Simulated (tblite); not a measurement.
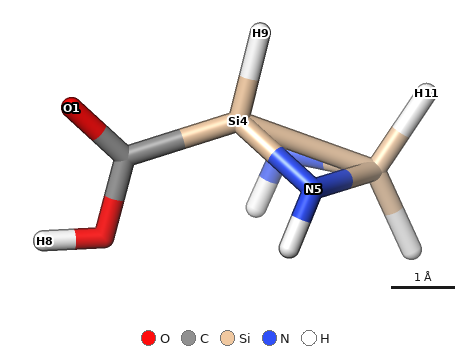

Figure 1. The structure as given in the input (stick view, seen at a tilt; atoms are numbered from 1 in the order of the input). Bond lengths as drawn: C–O 1.22 to 1.36 Å, C–Si 1.90 Å, H–N 1.01 Å, H–O 0.98 Å, H–Si 1.47 Å, N–Si 1.69 to 1.73 Å and Si–Si 2.42 Å.

Geometry relaxation, with input and output: CH6N2O2Si2 (part 1 of 4)

- system: CH6N2O2Si2
- method: GFN2-xTB geometry optimisation, gas phase (tblite 0.8.0)

It belongs to a series of runs on one base structure; here: H on Si replaced by COOH.

The input:
```
{"job": {"kind": "relax", "xc": "GFN2-xTB", "basis": "xTB"}, "charge": 0, "multiplicity": 1}
O      2.592800     1.444300    -0.733200
C      1.780800     0.532900    -0.639400
O      2.070600    -0.698200    -1.150800
Si     0.127200     0.793200     0.262100
N     -1.244900     0.163200    -0.560800
Si    -1.908500    -0.352300     0.910000
N     -0.274200    -0.454900     1.390000
H      2.955700    -0.583800    -1.554800
H     -0.160500     2.118400     0.840900
H     -0.926500    -0.663200    -1.051500
H     -2.634900     0.720000     1.611600
H     -2.472200    -1.704100     0.764900
H      0.090200    -1.315000     1.014800
```

The first line tells a small driver script what to run in tblite; the rest is the geometry in Å.

Run on 1 CPU thread, shared host.

Run as:
```bash
OMP_NUM_THREADS=1 python <driver script> task.json out
```

Output:
```
step      E/eV     max force
  0    -615.72624    4.507
  1    -616.15048    1.623
  2    -616.21429    1.696
  3    -616.27620    0.878
  4    -616.35888    0.797
  5    -616.42664    0.793
  6    -616.55484    0.999
  7    -616.67808    0.813
  8    -616.76540    0.630
  9    -616.82072    0.559
 10    -616.85238    0.614
 11    -616.89526    0.428
 12    -616.93258    0.590
 13    -616.97865    0.654
 14    -616.91899    2.089
 15    -617.02814    0.590
 16    -617.06146    0.476
 17    -617.13249    1.360
 18    -617.17124    0.350
 19    -617.19832    0.399
 20    -617.23803    1.119
 21    -617.27849    0.416
 22    -617.30144    0.330
 23    -617.32211    0.376
 24    -617.33798    0.432
 25    -617.37128    0.532
 26    -617.39629    0.434
 27    -617.41043    0.333
 28    -617.41697    0.157
 29    -617.42134    0.232
 30    -617.42438    0.126
 31    -617.42677    0.109
 32    -617.42816    0.137
 33    -617.43056    0.143
 34    -617.43301    0.150
 35    -617.43575    0.138
 36    -617.43781    0.095
 37    -617.43928    0.105
 38    -617.44060    0.114
 39    -617.44241    0.112
 40    -617.44533    0.118
 41    -617.44941    0.173
 42    -617.45366    0.189
 43    -617.45761    0.160
 44    -617.46103    0.160
 45    -617.46437    0.157
 46    -617.46890    0.175
 47    -617.47410    0.152
 48    -617.47879    0.146
 49    -617.48277    0.150
 50    -617.48517    0.134
 51    -617.48645    0.143
 52    -617.48733    0.081
 53    -617.48786    0.038
 54    -617.48807    0.039
 55    -617.48826    0.052
 56    -617.48845    0.051
 57    -617.48871    0.051
 58    -617.48901    0.048
 59    -617.48930    0.043
 60    -617.48951    0.031
 61    -617.48963    0.028
 62    -617.48973    0.028
 63    -617.48984    0.036
 64    -617.48997    0.036
 65    -617.49007    0.030
 66    -617.49014    0.024
 67    -617.49019    0.021
 68    -617.49026    0.027
 69    -617.49033    0.025
 70    -617.49039    0.012
 71    -617.49041    0.009
```

Trajectory as extended XYZ (Å, eV, eV/Å), 61 of the 72 frames kept, from step=0 to step=71:
```
13
Properties=species:S:1:pos:R:3:forces:R:3 step=0 energy=-615.72624
O     2.5928    1.4443   -0.7332   -0.8950  -1.1240   0.0060
C     1.7808    0.5329   -0.6394    0.9880   0.6070  -0.1390
O     2.0706   -0.6982   -1.1508    0.0400   1.3350   0.3030
Si    0.1272    0.7932    0.2621    1.5150   1.1840  -0.1240
N    -1.2449    0.1632   -0.5608   -1.1100   1.1780  -4.2060
Si   -1.9085   -0.3523    0.9100   -3.1220  -1.2840   1.4670
N    -0.2742   -0.4549    1.3900    2.2530  -0.8070   3.1980
H     2.9557   -0.5838   -1.5548   -0.2220  -0.4110   0.0170
H    -0.1605    2.1184    0.8409    0.2930  -0.4080  -0.2960
H    -0.9265   -0.6632   -1.0515   -0.3420   0.1800  -0.6220
H    -2.6349    0.7200    1.6116    0.3110  -0.4230  -0.2930
H    -2.4722   -1.7041    0.7649   -0.0880   0.3640   0.1510
H     0.0902   -1.3150    1.0148    0.3790  -0.3910   0.5380
13
Properties=species:S:1:pos:R:3:forces:R:3 step=1 energy=-616.15048
O     2.5800    1.4283   -0.7331    1.1330   1.1370  -0.2370
C     1.7949    0.5415   -0.6414   -0.8760  -0.8840   0.2620
O     2.0712   -0.6791   -1.1464   -0.0640   0.5680   0.1360
Si    0.1488    0.8101    0.2603   -0.3470  -0.6000  -0.0010
N    -1.2607    0.1801   -0.6209   -0.6010   0.9130  -0.3810
Si   -1.9531   -0.3706    0.9310    0.5160  -0.0850  -0.2840
N    -0.2420   -0.4665    1.4357    0.1450   0.3470   0.9920
H     2.9525   -0.5897   -1.5545   -0.0520  -0.3550  -0.0600
H    -0.1564    2.1126    0.8367    0.2770  -0.1110  -0.1870
H    -0.9313   -0.6606   -1.0604   -0.1630  -0.1610  -0.7530
H    -2.6305    0.7140    1.6074    0.0160  -0.1310  -0.0490
H    -2.4735   -1.6989    0.7670   -0.3620  -0.2420   0.1070
H     0.0956   -1.3206    1.0224    0.3780  -0.3950   0.4530
13
Properties=species:S:1:pos:R:3:forces:R:3 step=2 energy=-616.21429
O     2.5946    1.4424   -0.7365   -0.7230  -0.7790   0.0550
C     1.7843    0.5299   -0.6379    1.0860   1.3020  -0.0170
O     2.0704   -0.6676   -1.1437   -0.1410   0.0830   0.0420
Si    0.1473    0.8040    0.2600   -0.5220  -0.4990   0.0980
N    -1.2722    0.1963   -0.6364   -0.1740   0.1440  -0.0670
Si   -1.9528   -0.3749    0.9302    0.7060   0.0560  -0.3570
N    -0.2346   -0.4633    1.4578   -0.0140   0.0100   0.2450
H     2.9513   -0.5959   -1.5554   -0.0190  -0.2290  -0.0440
H    -0.1516    2.1100    0.8332    0.2820  -0.1220  -0.1910
H    -0.9345   -0.6626   -1.0730   -0.3730   0.3690  -0.4940
H    -2.6295    0.7110    1.6060    0.0070  -0.1430  -0.0460
H    -2.4790   -1.7016    0.7690   -0.3290  -0.2280   0.0950
H     0.1021   -1.3274    1.0304    0.2130   0.0360   0.6810
13
Properties=species:S:1:pos:R:3:forces:R:3 step=4 energy=-616.35888
O     2.5988    1.4465   -0.7408    0.4010   0.6490   0.0120
C     1.8013    0.5619   -0.6282   -0.3730  -0.2340   0.0980
O     2.0633   -0.6479   -1.1386   -0.0630  -0.0390   0.0280
Si    0.1256    0.7723    0.2620    0.3410   0.0990  -0.1330
N    -1.2944    0.2189   -0.6631    0.1990  -0.3160   0.3480
Si   -1.9215   -0.3817    0.9123   -0.2140  -0.2630   0.0000
N    -0.2245   -0.4630    1.4976   -0.2230  -0.0220  -0.3980
H     2.9461   -0.6185   -1.5584   -0.1590  -0.1380   0.0280
H    -0.1287    2.0984    0.8171    0.1960  -0.1580  -0.1580
H    -0.9636   -0.6377   -1.1180   -0.4210   0.4810  -0.4760
H    -2.6262    0.6963    1.5998    0.1390  -0.2970  -0.1590
H    -2.5034   -1.7138    0.7775   -0.0410   0.1980   0.0850
H     0.1228   -1.3313    1.0845    0.2180   0.0400   0.7250
13
Properties=species:S:1:pos:R:3:forces:R:3 step=5 energy=-616.42664
O     2.6066    1.4593   -0.7428    0.3870   0.6900   0.0570
C     1.8079    0.5800   -0.6210   -0.4360  -0.4990  -0.0160
O     2.0572   -0.6360   -1.1345   -0.0210  -0.0260   0.0510
Si    0.1192    0.7548    0.2606    0.6300   0.3090  -0.2040
N    -1.3046    0.2274   -0.6732    0.2780  -0.2660   0.5650
Si   -1.9071   -0.3917    0.9015   -0.5590  -0.3510   0.1530
N    -0.2225   -0.4630    1.5151   -0.3090   0.1100  -0.5580
H     2.9396   -0.6355   -1.5597   -0.2230  -0.0560   0.0710
H    -0.1101    2.0877    0.8036    0.1280  -0.1080  -0.1090
H    -0.9906   -0.6125   -1.1567   -0.3500   0.3190  -0.5420
H    -2.6211    0.6807    1.5925    0.1590  -0.3000  -0.1720
H    -2.5196   -1.7172    0.7847    0.0620   0.2640   0.0540
H     0.1406   -1.3336    1.1336    0.2550  -0.0870   0.6510
13
Properties=species:S:1:pos:R:3:forces:R:3 step=6 energy=-616.55484
O     2.6218    1.4900   -0.7443    0.1970   0.4730   0.1260
C     1.8218    0.6138   -0.6093   -0.3360  -0.7040  -0.2300
O     2.0446   -0.6124   -1.1250    0.0770  -0.0140   0.0660
Si    0.1185    0.7257    0.2538    0.8500   0.4630  -0.2480
N    -1.3194    0.2410   -0.6794    0.4270  -0.3290   0.6100
Si   -1.8890   -0.4187    0.8826   -0.8360  -0.3910   0.3070
N    -0.2258   -0.4586    1.5382   -0.2540   0.0890  -0.7550
H     2.9216   -0.6702   -1.5606   -0.2710   0.0960   0.1190
H    -0.0703    2.0647    0.7745   -0.0030   0.0710   0.0130
H    -1.0516   -0.5569   -1.2474   -0.2960   0.2830  -0.4520
H    -2.6079    0.6436    1.5746    0.0990  -0.1870  -0.1110
H    -2.5512   -1.7201    0.7999    0.1600   0.1910  -0.0220
H     0.1825   -1.3412    1.2459    0.1860  -0.0420   0.5750
13
Properties=species:S:1:pos:R:3:forces:R:3 step=7 energy=-616.67808
O     2.6355    1.5257   -0.7424   -0.0110   0.1040   0.1410
C     1.8381    0.6446   -0.6026   -0.1670  -0.6630  -0.3550
O     2.0320   -0.5887   -1.1135    0.1760  -0.0540   0.0360
Si    0.1315    0.7009    0.2422    0.6750   0.3710  -0.1800
N    -1.3252    0.2465   -0.6712    0.5400  -0.5780   0.1590
Si   -1.8810   -0.4545    0.8661   -0.6640  -0.2920   0.2860
N    -0.2358   -0.4530    1.5447    0.0820  -0.2640  -0.7650
H     2.8968   -0.7057   -1.5593   -0.1930   0.2120   0.1060
H    -0.0267    2.0418    0.7431   -0.1230   0.2890   0.1430
H    -1.1255   -0.4879   -1.3549   -0.3050   0.5560  -0.0070
H    -2.5922    0.6000    1.5534   -0.0540   0.0390   0.0330
H    -2.5832   -1.7212    0.8159    0.1330  -0.0790  -0.0970
H     0.2313   -1.3481    1.3821   -0.0890   0.3600   0.5010
13
Properties=species:S:1:pos:R:3:forces:R:3 step=8 energy=-616.76540
O     2.6399    1.5459   -0.7376   -0.1540  -0.2600   0.0850
C     1.8475    0.6533   -0.6064    0.0340  -0.3050  -0.3040
O     2.0276   -0.5793   -1.1066    0.1040  -0.1220   0.0240
Si    0.1514    0.6939    0.2320    0.2120   0.1370  -0.0400
N    -1.3145    0.2338   -0.6560    0.4130  -0.4330  -0.1650
Si   -1.8868   -0.4797    0.8607   -0.1880  -0.0740   0.1230
N    -0.2438   -0.4546    1.5259    0.2800  -0.3030  -0.4570
H     2.8789   -0.7210   -1.5563    0.0820   0.1940  -0.0250
H    -0.0043    2.0345    0.7280   -0.1580   0.3620   0.1860
H    -1.1746   -0.4355   -1.4160   -0.2410   0.5530   0.1820
H    -2.5842    0.5756    1.5419   -0.1780   0.2100   0.1480
H    -2.5984   -1.7227    0.8231   -0.0160  -0.4040  -0.1260
H     0.2570   -1.3435    1.4709   -0.1890   0.4460   0.3680
13
Properties=species:S:1:pos:R:3:forces:R:3 step=9 energy=-616.82072
O     2.6380    1.5502   -0.7324   -0.1370  -0.4310  -0.0180
C     1.8509    0.6474   -0.6163    0.0780   0.0510  -0.1200
O     2.0280   -0.5814   -1.1034    0.0660  -0.2050  -0.0350
Si    0.1682    0.6973    0.2258   -0.1780   0.0060   0.0750
N    -1.2960    0.2143   -0.6426    0.1490   0.0070  -0.0820
Si   -1.8961   -0.4922    0.8619    0.1550   0.0750  -0.0230
N    -0.2464   -0.4601    1.4975    0.1830   0.0190  -0.0780
H     2.8728   -0.7212   -1.5551    0.2900   0.1140  -0.1340
H     0.0003    2.0400    0.7267   -0.1270   0.2640   0.1460
H    -1.2003   -0.4014   -1.4373   -0.1600   0.2770  -0.0810
H    -2.5844    0.5697    1.5400   -0.2020   0.2270   0.1660
H    -2.6028   -1.7304    0.8228   -0.1040  -0.5350  -0.1220
H     0.2634   -1.3317    1.5161   -0.0130   0.1310   0.3060
13
Properties=species:S:1:pos:R:3:forces:R:3 step=11 energy=-616.89526
O     2.6414    1.5521   -0.7276    0.1040  -0.3460  -0.1920
C     1.8583    0.6463   -0.6328   -0.1000   0.0000   0.1290
O     2.0310   -0.5872   -1.0980    0.2290  -0.1790  -0.2030
Si    0.1880    0.6948    0.2163   -0.3910   0.0880   0.1510
N    -1.2645    0.1872   -0.6304   -0.2230  -0.0070  -0.3150
Si   -1.8991   -0.5236    0.8554    0.1760   0.0030  -0.0950
N    -0.2401   -0.4692    1.4577    0.1150  -0.1640   0.3160
H     2.8703   -0.7298   -1.5607    0.2930   0.0650  -0.1140
H     0.0179    2.0535    0.7199   -0.0850  -0.0020   0.0540
H    -1.2805   -0.3003   -1.5165   -0.0830   0.3690   0.1660
H    -2.5902    0.5549    1.5379   -0.0820  -0.0140   0.0340
H    -2.6278   -1.7737    0.8213    0.1340  -0.1320  -0.1070
H     0.2910   -1.3045    1.6611   -0.0870   0.3200   0.1770
13
Properties=species:S:1:pos:R:3:forces:R:3 step=12 energy=-616.93258
O     2.6470    1.5447   -0.7301    0.1260  -0.2650  -0.2100
C     1.8591    0.6434   -0.6394   -0.0800  -0.1500   0.1420
O     2.0387   -0.5937   -1.0998    0.1790  -0.0940  -0.1950
Si    0.1893    0.6955    0.2148   -0.3220   0.0630   0.1100
N    -1.2535    0.1744   -0.6326   -0.3150  -0.1210  -0.2970
Si   -1.8971   -0.5419    0.8497    0.1180  -0.0220  -0.0800
N    -0.2328   -0.4772    1.4456    0.0020  -0.2810   0.3160
H     2.8767   -0.7330   -1.5670    0.2700   0.0790  -0.0800
H     0.0257    2.0616    0.7177   -0.0730  -0.0920   0.0240
H    -1.3282   -0.2344   -1.5592   -0.0210   0.4320   0.4020
H    -2.5958    0.5464    1.5378    0.0160  -0.2030  -0.0720
H    -2.6390   -1.8030    0.8175    0.2920   0.1340  -0.0990
H     0.3054   -1.2823    1.7487   -0.1940   0.5200   0.0400
13
Properties=species:S:1:pos:R:3:forces:R:3 step=13 energy=-616.97865
O     2.6537    1.5157   -0.7396    0.0960  -0.0580  -0.1630
C     1.8535    0.6259   -0.6474   -0.0110  -0.3620   0.1100
O     2.0571   -0.6125   -1.1101    0.0580   0.0210  -0.1500
Si    0.1789    0.7055    0.2190   -0.0550  -0.0970  -0.0270
N    -1.2449    0.1571   -0.6408   -0.2340   0.0670   0.5910
Si   -1.8936   -0.5569    0.8448   -0.0040  -0.1050  -0.0390
N    -0.2221   -0.4910    1.4350   -0.5730   0.2630  -0.0750
H     2.9017   -0.7248   -1.5791    0.1240   0.1050   0.0230
H     0.0212    2.0782    0.7250   -0.0360  -0.2040  -0.0320
H    -1.3727   -0.1562   -1.5821   -0.0600   0.2040  -0.0990
H    -2.6084    0.5429    1.5424    0.1570  -0.4600  -0.2200
H    -2.6379   -1.8420    0.8045    0.4530   0.4660  -0.0710
H     0.3092   -1.2415    1.8319    0.0860   0.1610   0.1520
13
Properties=species:S:1:pos:R:3:forces:R:3 step=14 energy=-616.91899
O     2.6661    1.4868   -0.7514    0.0130   0.0700  -0.1240
C     1.8543    0.6057   -0.6602    0.1050  -0.4570   0.1100
O     2.0794   -0.6326   -1.1213   -0.0670   0.0780  -0.1360
Si    0.1758    0.7103    0.2176    0.1730  -0.0770  -0.0660
N    -1.2271    0.1237   -0.6364   -0.6140  -0.3010  -1.3530
Si   -1.8892   -0.5965    0.8322   -0.2040  -0.0810   0.0910
N    -0.2178   -0.5099    1.4058    0.3700  -1.0260   0.8870
H     2.9269   -0.7232   -1.5946    0.0220   0.1220   0.1070
H     0.0309    2.0945    0.7241    0.0050  -0.3170  -0.0900
H    -1.4737   -0.0018   -1.6592    0.4010   0.4630   1.9970
H    -2.6195    0.5152    1.5386    0.2180  -0.6510  -0.3050
H    -2.6438   -1.8960    0.7904    0.5790   0.6860  -0.0600
H     0.3331   -1.1756    2.0182   -1.0010   1.4900  -1.0580
13
Properties=species:S:1:pos:R:3:forces:R:3 step=15 energy=-617.02814
O     2.6579    1.4971   -0.7481    0.0110  -0.0130  -0.0990
C     1.8529    0.6102   -0.6501    0.0500  -0.3070   0.0720
O     2.0685   -0.6236   -1.1194   -0.0240  -0.0070  -0.1110
Si    0.1733    0.7086    0.2201    0.0930  -0.1570  -0.0650
N    -1.2442    0.1454   -0.6350   -0.1600   0.0490   0.2800
Si   -1.8918   -0.5697    0.8407   -0.1200  -0.1160   0.0340
N    -0.2273   -0.4969    1.4264   -0.3590   0.1450  -0.0200
H     2.9179   -0.7182   -1.5853    0.0790   0.1040   0.0440
H     0.0194    2.0825    0.7274   -0.0140  -0.2190  -0.0530
H    -1.4035   -0.0994   -1.5966   -0.0590   0.2570   0.1340
H    -2.6118    0.5281    1.5392    0.1370  -0.4650  -0.2110
H    -2.6278   -1.8546    0.7956    0.4130   0.4160  -0.0670
H     0.3120   -1.2089    1.8888   -0.0470   0.3130   0.0630
13
Properties=species:S:1:pos:R:3:forces:R:3 step=17 energy=-617.13249
O     2.6659    1.4227   -0.7808   -0.1820   0.1460   0.1210
C     1.8544    0.5377   -0.6600    0.1260  -0.0240  -0.0600
O     2.1085   -0.6739   -1.1605    0.0050  -0.0710  -0.0600
Si    0.1616    0.7111    0.2209    0.3170  -0.2600  -0.1170
N    -1.2433    0.1089   -0.6147   -0.1000   0.2010  -1.2170
Si   -1.8955   -0.6146    0.8322   -0.0960   0.1420   0.0680
N    -0.2502   -0.5133    1.3976    0.7550  -0.4490   0.7270
H     2.9832   -0.6831   -1.6052   -0.2440  -0.0100   0.1430
H     0.0065    2.0899    0.7371    0.1090  -0.3000  -0.1560
H    -1.5085    0.1119   -1.6163    0.1410   0.1490   1.3440
H    -2.6236    0.4584    1.5226   -0.1170  -0.2370  -0.0120
H    -2.5690   -1.8893    0.7561    0.0590  -0.1500  -0.0710
H     0.3057   -1.0658    2.0748   -0.7740   0.8620  -0.7090
13
Properties=species:S:1:pos:R:3:forces:R:3 step=18 energy=-617.17124
O     2.6618    1.4292   -0.7788   -0.1580   0.0910   0.1190
C     1.8557    0.5398   -0.6561    0.0750   0.0200  -0.0750
O     2.1040   -0.6705   -1.1605   -0.0370  -0.0850  -0.0050
Si    0.1638    0.7046    0.2199    0.2610  -0.2090  -0.1050
N    -1.2500    0.1229   -0.6167    0.1530   0.1520  -0.0710
Si   -1.8966   -0.6051    0.8350    0.1180   0.1540  -0.0510
N    -0.2518   -0.5051    1.4095    0.1330   0.1170   0.0030
H     2.9770   -0.6826   -1.6004   -0.1190  -0.0220   0.0590
H     0.0052    2.0804    0.7351    0.1060  -0.2590  -0.1400
H    -1.4866    0.0794   -1.5935   -0.1380   0.1660   0.2500
H    -2.6211    0.4575    1.5213   -0.1950  -0.0910   0.0700
H    -2.5628   -1.8750    0.7576   -0.0170  -0.3010  -0.0830
H     0.2971   -1.0749    2.0310   -0.1810   0.2670   0.0290
13
Properties=species:S:1:pos:R:3:forces:R:3 step=19 energy=-617.19832
O     2.6605    1.4115   -0.7856   -0.1620   0.1120   0.1560
C     1.8571    0.5191   -0.6588    0.0560   0.0860  -0.1060
O     2.1138   -0.6852   -1.1726   -0.0220  -0.0620   0.0310
Si    0.1652    0.6995    0.2183    0.2670  -0.1630  -0.1080
N    -1.2504    0.1220   -0.6145    0.2040   0.1350  -0.0540
Si   -1.8964   -0.6116    0.8330    0.1600   0.1290  -0.1050
N    -0.2555   -0.5044    1.4077    0.1840   0.1080  -0.0230
H     2.9919   -0.6725   -1.6034   -0.1450  -0.0790   0.0400
H     0.0023    2.0752    0.7352    0.1450  -0.2560  -0.1590
H    -1.5101    0.1295   -1.5854   -0.1510   0.1320   0.2230
H    -2.6273    0.4362    1.5176   -0.2910   0.0260   0.1530
H    -2.5440   -1.8857    0.7451   -0.0620  -0.3840  -0.0880
H     0.2885   -1.0331    2.0671   -0.1820   0.2160   0.0410
13
Properties=species:S:1:pos:R:3:forces:R:3 step=20 energy=-617.23803
O     2.6541    1.3590   -0.8026   -0.1040   0.1940   0.2030
C     1.8611    0.4555   -0.6729   -0.0070   0.2030  -0.1440
O     2.1458   -0.7330   -1.2083    0.0960   0.0900   0.0910
Si    0.1773    0.6825    0.2100    0.2500   0.0200  -0.0940
N    -1.2431    0.1196   -0.6110   -0.1260   0.1910  -0.9700
Si   -1.8912   -0.6327    0.8224    0.0280  -0.0880  -0.1400
N    -0.2584   -0.5020    1.3994    0.7010  -0.3680   0.6830
H     3.0354   -0.6445   -1.6140   -0.2620  -0.2760   0.0040
H    -0.0012    2.0556    0.7314    0.2680  -0.2140  -0.2070
H    -1.5953    0.2994   -1.5617    0.2080  -0.1360   1.0910
H    -2.6574    0.3729    1.5123   -0.4220   0.1460   0.2500
H    -2.4903   -1.9374    0.7030    0.0180  -0.2090  -0.0730
H     0.2589   -0.8946    2.1956   -0.6480   0.4490  -0.6930
13
Properties=species:S:1:pos:R:3:forces:R:3 step=21 energy=-617.27849
O     2.6496    1.3709   -0.7962   -0.0260   0.1470   0.1390
C     1.8623    0.4629   -0.6730   -0.0340   0.1830  -0.1070
O     2.1409   -0.7277   -1.2042   -0.0090   0.0760   0.1280
Si    0.1856    0.6758    0.2066    0.0900   0.0380  -0.0500
N    -1.2440    0.1327   -0.6143    0.1790  -0.0680   0.0740
Si   -1.8879   -0.6256    0.8207    0.0210  -0.1260  -0.1240
N    -0.2546   -0.4940    1.4083    0.0670   0.0020  -0.1730
H     3.0248   -0.6506   -1.6102   -0.0500  -0.2560  -0.0920
H     0.0045    2.0442    0.7249    0.2600  -0.1260  -0.1710
H    -1.5836    0.2756   -1.5475   -0.1070   0.0620   0.1480
H    -2.6626    0.3757    1.5158   -0.3540   0.0910   0.1980
H    -2.4919   -1.9360    0.7044    0.0820  -0.0870  -0.0680
H     0.2525   -0.9035    2.1684   -0.1200   0.0630   0.0980
```

Time and hardware: the GFN2-xTB geometry optimisation behind this (13 atoms in its input) needed 0.49 s of wall time on one thread of Arm Neoverse V1, with a peak memory of 0.18 GiB. The machine was shared with other jobs.
